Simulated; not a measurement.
**V/MgO/Au: conductance against the thickness of the layer**

Wanted: T(E), the conductance and its decay constant for V/MgO/Au. The lower electrode is V bcc(001), the upper one Au fcc(001); the barrier is MgO rock salt(001) (non-polar). In the first transport cell, after relaxation, the nearest pair of electrode and barrier is V–O at 2.01 Å, along the normal, at the lower face and Au–Mg at 3.04 Å, along the normal, at the upper one. All share a net of side 3.005 Å, which strains the lower electrode by +0.8 %, the upper one by +2.2 % and the barrier by +0.0 %, against typed lattice constants near PBE's. The first steps treat the bulk electrodes alone.

Calculated with an electronic-structure code; PBE DFT, plane waves, PAW files, in the first sound run; inputs show where later runs differ.

**1. Set-up**

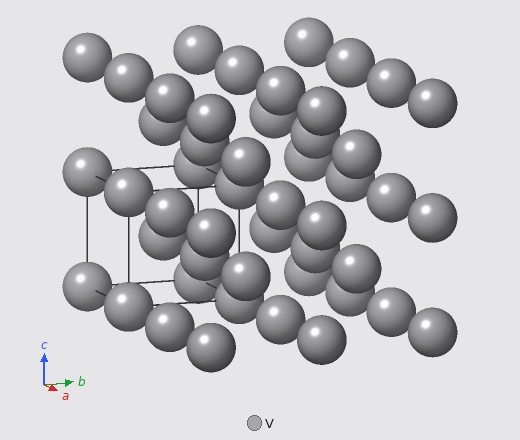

The cell as given, slightly off an axis (vanadium grey). 3×2×2 cells are drawn. Some periodic images of atoms are drawn too.

**2. Layer spacing of the electrode, electrode V bcc(001), k-mesh 12×12×11**

The electrode is held to the junction's net and relaxed along the normal; its spacing is used for the ideal lead layers.

File input.yaml:

```yaml
crystal:
  lattice:
    - [3.005, 0.0, 0.0]
    - [0.0, 3.005, 0.0]
    - [0.0, 0.0, 2.9625]
  atoms:
    - { symbol: V, position: [0.0, 0.0, 0.0] }
    - { symbol: V, position: [0.5, 0.5, 0.5] }
kpoints:
  mp_grid: { grid: [12, 12, 11] }
scf:
  occupations: { method: fermi_dirac, width: 0.1 }
  max_iter: 150
hamiltonian:
  xc: pbe
relax:
  f_tol: 0.01
  max_steps: 40
  cell: { fix: [a, b, angles] }
```

Command:

```console
> dft run input.yaml --threads 4 --pin off --max-ram 12288MiB --backend cpu --events-out ev --progress --plain --runs-dir out
```

Numbers of over 12 decimals in the logs are rounded to 6 here.

What it wrote:

```text
Engine: dft, aarch64-unknown-linux-gnu
Pseudopotentials: kind: paw
Pseudopotential: V, paw, valence charge 13, recommended cutoff 420 eV (normal), V.paw
Functional definition: PBE
  parameter kappa = 0.804
  parameter beta = 0.066725
  exchange = pbe_x(kappa = kappa, mu = beta*pi^2/3)
  correlation = pbe_c(beta = beta)
Crystal: 2 atoms, lattice volume = 26.751 Å³
Basis set: ecut = 420 eV, 497 PW (Γ), exchange–correlation on 48×48×40 points (8 copies of the dense FFT grid, shifted against one another)
Bands: 17, of which v1, the nominal top of the filled ones, is band 13 counted from 1 (12 counted from 0)
Symmetry: 32 space group operations
Space group: I4/mmm (ITA 139), of the structure as read, at distance tolerance 3.0e-5 Å
k-points: 168 of 1584
Non-local potential: V, projectors of the file, l = 0: 3, l = 1: 2, l = 2: 3, l = 3: 1
PAW form: soft (Blöchl's): semilocal exchange-correlation on the pseudo side does not see the compensation charge
PAW one-centre angular grid: V, 590 points (default); XC on 64 Gauss nodes
Initial density: superposition of atomic densities (neutral atoms: chi_scale 0, normalization atom), corrected by the library's trained network
Initial wavefunctions: pseudopotential atomic-orbital guess
Functional: x = pbe(κ = 0.804, μ = 0.219515), c = pbe(β = 0.066725)
SCF iter   1: F=—  HF=-5824.877073 eV  |F-HF|=—  |Δ(HF+E_count)|=         —  Δρ=4.64e-3  dr2=1.64e-3  ethr=1.77e-3  ⟨swp⟩=3.7  Hψ=10453  notcnv=0
preconditioner: auto → none  [metal: Δε(μ)=0.010 eV  Ē_g=3.442 eV  σ=0.100 eV  W_gap=0.02  n_scr=6 (ndim 8)  ℏωp=22.7 eV  f_vac=0.000  D(μ)=3.44/eV (n_scr^D=56)  sad-step TF]
SCF iter   2: F=—  HF=-5824.877346 eV  |F-HF|=—  |Δ(HF+E_count)|=   2.73e-4  Δρ=2.69e-3  dr2=5.80e-4  ethr=6.31e-6  ⟨swp⟩=1.0  Hψ=4200  notcnv=0
SCF iter   3: F=—  HF=-5824.877460 eV  |F-HF|=—  |Δ(HF+E_count)|=   1.14e-4  Δρ=3.18e-4  dr2=1.82e-5  ethr=2.23e-6  ⟨swp⟩=1.0  Hψ=2856  notcnv=0
SCF iter   4: F=—  HF=-5824.877537 eV  |F-HF|=—  |Δ(HF+E_count)|=   7.69e-5  Δρ=1.12e-4  dr2=2.35e-6  ethr=6.99e-8  ⟨swp⟩=2.2  Hψ=4861  notcnv=0
SCF iter   5: F=—  HF=-5824.877537 eV  |F-HF|=—  |Δ(HF+E_count)|=   2.47e-7  Δρ=3.91e-5  dr2=2.82e-7  ethr=9.04e-9  ⟨swp⟩=2.0  Hψ=3586  notcnv=0
SCF iter   6: F=-5824.877537 eV  HF=-5824.877537 eV  |F-HF|=7.06e-9  |Δ(HF+E_count)|=   5.56e-8  Δρ=6.77e-6  dr2=8.47e-9  ethr=3.85e-10  ⟨swp⟩=3.4  Hψ=8107  notcnv=0
SCF 1 converged in 6 iterations: F = -5824.877537 eV  dr2 = 8.47e-9
  greatest PAW one-centre occupation: 1.000 electrons in one spin orbital (limit 2), on the V atom at site 1 (counted from 0), in its partial waves of l = 0
relax step   1: F+E_penalty+E_count = -5824.87753656 eV  Δ(F+E_penalty+E_count) = +0.000e0 eV  max|allowed force component| = 1.755e-29 eV/Å  Δτ_max = 0.0000 Å  P = +1.444 GPa  Ω = 26.751 Å³  fix = [a, b, alpha, beta, gamma]  reactions: a +0.820, b +0.820 GPa  (6 SCF iters, dr2 threshold 1.00e-7 eV, accepted)
Crystal: 2 atoms, lattice volume = 27.025 Å³
Basis set: ecut = 420 eV, 515 PW (Γ), exchange–correlation on 48×48×40 points (8 copies of the dense FFT grid, shifted against one another)
Initial density: handed on by an earlier stage of this run
Initial wavefunctions: those handed on with the density
iter 1 solved again at ethr=6.48e-7 eV; its pass at ethr=3.10e-3 eV (dr2=1.68e-4 eV) is discarded
SCF iter   1: F=—  HF=-5824.879515 eV  |F-HF|=—  |Δ(HF+E_count)|=         —  Δρ=1.23e-3  dr2=1.76e-4  ethr=6.48e-7  ⟨swp⟩=1.9  Hψ=17913  notcnv=0
preconditioner: auto → none  [metal: Δε(μ)=0.028 eV  Ē_g=3.406 eV  σ=0.100 eV  W_gap=0.07  n_scr=6 (ndim 8)  ℏωp=22.6 eV  f_vac=0.000  D(μ)=3.47/eV (n_scr^D=56)]
SCF iter   2: F=—  HF=-5824.879597 eV  |F-HF|=—  |Δ(HF+E_count)|=   8.25e-5  Δρ=5.73e-4  dr2=2.25e-5  ethr=6.48e-7  ⟨swp⟩=2.1  Hψ=3852  notcnv=0
SCF iter   3: F=—  HF=-5824.879605 eV  |F-HF|=—  |Δ(HF+E_count)|=   8.10e-6  Δρ=1.70e-4  dr2=2.69e-6  ethr=8.67e-8  ⟨swp⟩=2.2  Hψ=3787  notcnv=0
iter 4 did not close the SCF: its close was put off for the readings that it lacked (scf_convergence_deferred on its scf_iter line)
SCF iter   4: F=-5824.879606 eV  HF=-5824.879606 eV  |F-HF|=2.26e-8  |Δ(HF+E_count)|=   7.01e-7  Δρ=1.63e-5  dr2=5.40e-8  ethr=1.03e-8  ⟨swp⟩=2.2  Hψ=4961  notcnv=0
iter 5 did not close the SCF: its close was put off for the readings that it lacked (scf_convergence_deferred on its scf_iter line)
SCF iter   5: F=-5824.879606 eV  HF=-5824.879606 eV  |F-HF|=1.55e-11  |Δ(HF+E_count)|=   9.46e-9  Δρ=3.77e-7  dr2=1.45e-11  ethr=2.08e-10  ⟨swp⟩=2.0  Hψ=3595  notcnv=0
SCF iter   6: F=-5824.879606 eV  HF=-5824.879606 eV  |F-HF|=0.00e0  |Δ(HF+E_count)|=  7.28e-12  Δρ=4.74e-8  dr2=2.47e-13  ethr=1.00e-12  ⟨swp⟩=1.0  Hψ=6395  notcnv=0
SCF 2 converged in 6 iterations: F = -5824.879606 eV  dr2 = 2.47e-13
relax step   2: F+E_penalty+E_count = -5824.87960597 eV  Δ(F+E_penalty+E_count) = -2.069e-3 eV  max|allowed force component| = 8.875e-30 eV/Å  Δτ_max = 0.0000 Å  P = -0.427 GPa  Ω = 27.025 Å³  energy of the carried Pulay correction = -1.560e-4 eV  fix = [a, b, alpha, beta, gamma]  reactions: a -0.609, b -0.609 GPa  (6 SCF iters, dr2 threshold 2.00e-7 eV, accepted)
Crystal: 2 atoms, lattice volume = 27.019 Å³
Basis set: ecut = 420 eV, 513 PW (Γ), exchange–correlation on 48×48×40 points (8 copies of the dense FFT grid, shifted against one another)
iter 1 solved again at ethr=3.35e-10 eV; its pass at ethr=3.10e-3 eV (dr2=8.71e-8 eV) is discarded
SCF iter   1: F=—  HF=-5824.879520 eV  |F-HF|=—  |Δ(HF+E_count)|=         —  Δρ=2.79e-5  dr2=9.57e-8  ethr=3.35e-10  ⟨swp⟩=2.1  Hψ=16758  notcnv=0
preconditioner: auto → none  [metal: Δε(μ)=0.028 eV  Ē_g=3.410 eV  σ=0.100 eV  W_gap=0.07  n_scr=6 (ndim 8)  ℏωp=22.6 eV  f_vac=0.000  D(μ)=3.46/eV (n_scr^D=56)]
SCF iter   2: F=—  HF=-5824.879611 eV  |F-HF|=—  |Δ(HF+E_count)|=   9.05e-5  Δρ=1.29e-5  dr2=1.13e-8  ethr=3.35e-10  ⟨swp⟩=2.3  Hψ=4216  notcnv=0
iter 3 did not close the SCF: its close was put off for the readings that it lacked (scf_convergence_deferred on its scf_iter line)
SCF iter   3: F=-5824.879611 eV  HF=-5824.879611 eV  |F-HF|=2.33e-10  |Δ(HF+E_count)|=   3.87e-9  Δρ=4.30e-6  dr2=1.45e-9  ethr=4.33e-11  ⟨swp⟩=2.3  Hψ=4024  notcnv=0
iter 4 did not close the SCF: its close was put off for the readings that it lacked (scf_convergence_deferred on its scf_iter line)
SCF iter   4: F=-5824.879611 eV  HF=-5824.879611 eV  |F-HF|=9.09e-12  |Δ(HF+E_count)|=  6.13e-10  Δρ=3.77e-7  dr2=2.78e-11  ethr=5.57e-12  ⟨swp⟩=2.3  Hψ=4533  notcnv=0
iter 5 did not close the SCF: its close was put off for the readings that it lacked (scf_convergence_deferred on its scf_iter line)
SCF iter   5: F=-5824.879611 eV  HF=-5824.879611 eV  |F-HF|=1.82e-12  |Δ(HF+E_count)|=  3.64e-12  Δρ=3.13e-8  dr2=1.95e-13  ethr=1.00e-12  ⟨swp⟩=1.0  Hψ=2856  notcnv=0
SCF iter   6: F=-5824.879611 eV  HF=-5824.879611 eV  |F-HF|=9.09e-13  |Δ(HF+E_count)|=  1.82e-12  Δρ=6.21e-9  dr2=4.70e-15  ethr=1.00e-12  ⟨swp⟩=1.0  Hψ=6384  notcnv=0
SCF 3 converged in 6 iterations: F = -5824.879611 eV  dr2 = 4.70e-15
relax step   3: F+E_penalty+E_count = -5824.87961075 eV  Δ(F+E_penalty+E_count) = -4.787e-6 eV  max|allowed force component| = 2.155e-29 eV/Å  Δτ_max = 0.0000 Å  P = -0.386 GPa  Ω = 27.019 Å³  energy of the carried Pulay correction = -1.525e-4 eV  fix = [a, b, alpha, beta, gamma]  reactions: a -0.578, b -0.578 GPa  (6 SCF iters, dr2 threshold 9.85e-9 eV, accepted)
Initial wavefunctions: pseudopotential atomic-orbital guess (no wavefunctions were taken with the density)
iter 1 solved again at ethr=3.71e-10 eV; its pass at ethr=3.10e-3 eV (dr2=9.64e-8 eV) is discarded
SCF iter   1: F=—  HF=-5824.879675 eV  |F-HF|=—  |Δ(HF+E_count)|=         —  Δρ=7.91e-5  dr2=4.75e-8  ethr=3.71e-10  ⟨swp⟩=3.0  Hψ=19098  notcnv=0
preconditioner: auto → none  [metal: Δε(μ)=0.028 eV  Ē_g=3.409 eV  σ=0.100 eV  W_gap=0.07  n_scr=6 (ndim 8)  ℏωp=22.6 eV  f_vac=0.000  D(μ)=3.46/eV (n_scr^D=56)]
SCF iter   2: F=—  HF=-5824.879768 eV  |F-HF|=—  |Δ(HF+E_count)|=   9.25e-5  Δρ=3.96e-5  dr2=1.34e-8  ethr=1.83e-10  ⟨swp⟩=2.9  Hψ=5161  notcnv=0
SCF iter   3: F=—  HF=-5824.879769 eV  |F-HF|=—  |Δ(HF+E_count)|=   6.87e-7  Δρ=4.66e-6  dr2=2.67e-9  ethr=5.15e-11  ⟨swp⟩=2.0  Hψ=3620  notcnv=0
SCF iter   4: F=—  HF=-5824.879769 eV  |F-HF|=—  |Δ(HF+E_count)|=   3.56e-9  Δρ=5.81e-7  dr2=2.29e-11  ethr=1.03e-11  ⟨swp⟩=3.0  Hψ=5362  notcnv=0
iter 5 did not close the SCF: its close was put off for the readings that it lacked (scf_convergence_deferred on its scf_iter line)
SCF iter   5: F=-5824.879769 eV  HF=-5824.879769 eV  |F-HF|=0.00e0  |Δ(HF+E_count)|=  9.09e-11  Δρ=6.48e-8  dr2=4.80e-13  ethr=1.00e-12  ⟨swp⟩=1.0  Hψ=2856  notcnv=0
iter 6 did not close the SCF: its close was put off for the readings that it lacked (scf_convergence_deferred on its scf_iter line)
SCF iter   6: F=-5824.879769 eV  HF=-5824.879769 eV  |F-HF|=1.82e-12  |Δ(HF+E_count)|=  9.09e-13  Δρ=1.57e-8  dr2=3.32e-14  ethr=1.00e-12  ⟨swp⟩=1.0  Hψ=2856  notcnv=0
iter 7 did not close the SCF: its close was put off for the readings that it lacked (scf_convergence_deferred on its scf_iter line)
SCF iter   7: F=-5824.879769 eV  HF=-5824.879769 eV  |F-HF|=9.09e-13  |Δ(HF+E_count)|=    0.00e0  Δρ=4.95e-9  dr2=2.63e-15  ethr=1.00e-12  ⟨swp⟩=1.0  Hψ=2856  notcnv=0
iter 8 did not close the SCF: its close was put off for the readings that it lacked (scf_convergence_deferred on its scf_iter line)
SCF iter   8: F=-5824.879769 eV  HF=-5824.879769 eV  |F-HF|=9.09e-13  |Δ(HF+E_count)|=    0.00e0  Δρ=1.58e-10  dr2=5.45e-18  ethr=1.00e-12  ⟨swp⟩=1.0  Hψ=2856  notcnv=0
SCF iter   9: F=-5824.879769 eV  HF=-5824.879769 eV  |F-HF|=1.82e-12  |Δ(HF+E_count)|=  9.09e-13  Δρ=1.74e-11  dr2=5.47e-20  ethr=1.00e-12  ⟨swp⟩=1.0  Hψ=6384  notcnv=0
SCF 4 converged in 9 iterations: F = -5824.879769 eV  dr2 = 5.47e-20
relax step   4: F+E_penalty+E_count = -5824.87976862 eV  Δ(F+E_penalty+E_count) = -1.579e-4 eV  max|allowed force component| = 2.786e-29 eV/Å  Δτ_max = 0.0000 Å  P = -0.384 GPa  Ω = 27.019 Å³  fix = [a, b, alpha, beta, gamma]  reactions: a -0.578, b -0.578 GPa  stress off target by 4.19e-3 GPa on what of the cell is left free  SCF on the basis re-selected at this cell (its energy is not comparable with the rows above)  (9 SCF iters)
basis re-selected at this cell: Δ(F+E_penalty+E_count) = -1.579e-4 eV, ΔP = +0.002 GPa vs the last step (what re-selecting the basis moved, of the pressure what is left beyond the Pulay correction that the steps carried, after the strain that the cell walked since its last selection, with what the two solves' SCF thresholds leave and, on support functions, any second-order correction that the steps lacked; it is no m [...]
SCF converged after 9 iterations
Free energy (F): -5824.879769 eV
Harris-Foulkes:  -5824.879769 eV  (|F-HF|=1.82e-12)
Internal energy: -5824.766388 eV  (E = F + TS)
E sigma→0 (E₀):  -5824.823078 eV
Entropy (-TS):   -0.113381 eV (-56.690 meV/atom)
Fermi energy:    16.497271 eV
--- Per-component energies (eV) ---
  E_band       = -290.141735
  E_kinetic    = 672.785343
  E_local      = -1791.711202  (includes V_loc(G=0)·N_el)
  E_nonlocal   = -91.199611
  E_hartree    = 823.155136
  E_xc         = -260.995012
  E_vxc        = -330.885553  (∫ρ·V_xc dr)
  E_paw        = -2225.409809  (= ΣΔE_a)
  E_vpaw       = -395.441498  (= ΣTr[D̂ρ^β])
  E_aug_tail   = 0.000514  (compensation charges beyond the density's cutoff)
  E_ewald      = -2951.391748
  E_smearing   = -0.113381  (= −TS)
  E_closure    = 0.000000  (closes the sum)
  Σ components = -5824.879769   (vs F -5824.879769, Δ=0.00e0)
--- Forces (eV/Å), atoms counted from 1 ---
  atom   1  V      0.00000000    -0.00000000     0.00000000
  atom   2  V     -0.00000000    -0.00000000    -0.00000000
  max |Σ_I F_I| component: 2.95e-29 eV/Å
--- Stress (GPa, compression-positive) ---
       -0.578092       0.000000       0.000000
        0.000000      -0.578092      -0.000000
        0.000000      -0.000000       0.004188
  P = ⅓ Tr σ = -0.3840 GPa (-3.840 kbar)
--- Relaxed structure (3 steps of the walk, 3 accepted, 1 SCFs on fresh bases) ---
  F+E_penalty+E_count = -5824.87976862 eV   max|allowed force component| = 2.786e-29 eV/Å   (the final SCF, on the basis selected at the relaxed cell)
  cell:  # Å, volume = 27.0187 Å³
    - [3.005, 0, 0]
    - [0, 3.005, 0]
    - [0, 0, 2.992094]
  atoms:
    - { symbol: V, position: [0.0, 0.0, 0.0] }
    - { symbol: V, position: [0.5, 0.5, 0.5] }
```

It took 3.8 s on 4 threads of Arm Neoverse V2, shared host; peak memory 0.37 GiB; 14 s of CPU time.

This run has no spin polarisation, although V can carry a moment.

The steps of the relaxation:

| step | energy less that of the first step (eV) | largest force component (eV/Å) | pressure (GPa) | volume (Å³) |
| --- | --- | --- | --- | --- |
| 1 | 0.0000 | 0.0000 | 1.44 | 26.75 |
| 2 | -0.0021 | 0.0000 | -0.43 | 27.02 |
| 3 | -0.0021 | 0.0000 | -0.39 | 27.02 |
| 4* | -0.0022 | 0.0000 | -0.38 | 27.02 |

Relaxation steps marked * repeat the geometry before them on a plane-wave basis chosen anew for their cell, so energy and pressure can jump there.

The run keeps the 32 symmetry operations that it works with, so distortions that break them were not tested.

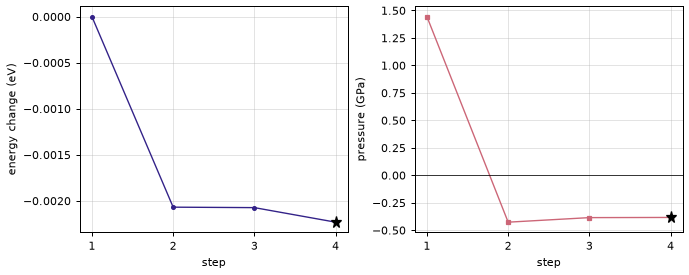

Energy and pressure along the relaxation. Stars mark steps on a basis chosen anew.

```
conventional cell, symmetrised  before  after  change
                         a (Å)   3.005  3.005  +0.0 %
                         b (Å)   3.005  3.005  +0.0 %
                         c (Å)   2.962  2.992  +1.0 %
              volume (Å³/atom)   13.38  13.51  +1.0 %
```

Final coordinates:

```xyz
2
Lattice="3.0050 0.0000 0.0000 0.0000 3.0050 0.0000 0.0000 0.0000 2.9921" Properties=species:S:1:pos:R:3 pbc="T T T"
V     0.0000    0.0000    0.0000
V     1.5025    1.5025    1.4960
```

Numbers from this step:

* free energy: -5824.8798 eV
* Fermi energy: 16.50 eV
* pressure: -0.3840 GPa

(Part 1 of 7 ends here.)

[Logs are printed without paths, hosts, clocks, repeated set-up lines and the standing remarks that a program may print on its own settings, such as how far it seeks lower states.]

[Hosts, paths, dates, database ids (printed as entryN), source tags and the programs' standing remarks are cut or masked in the printed files.]
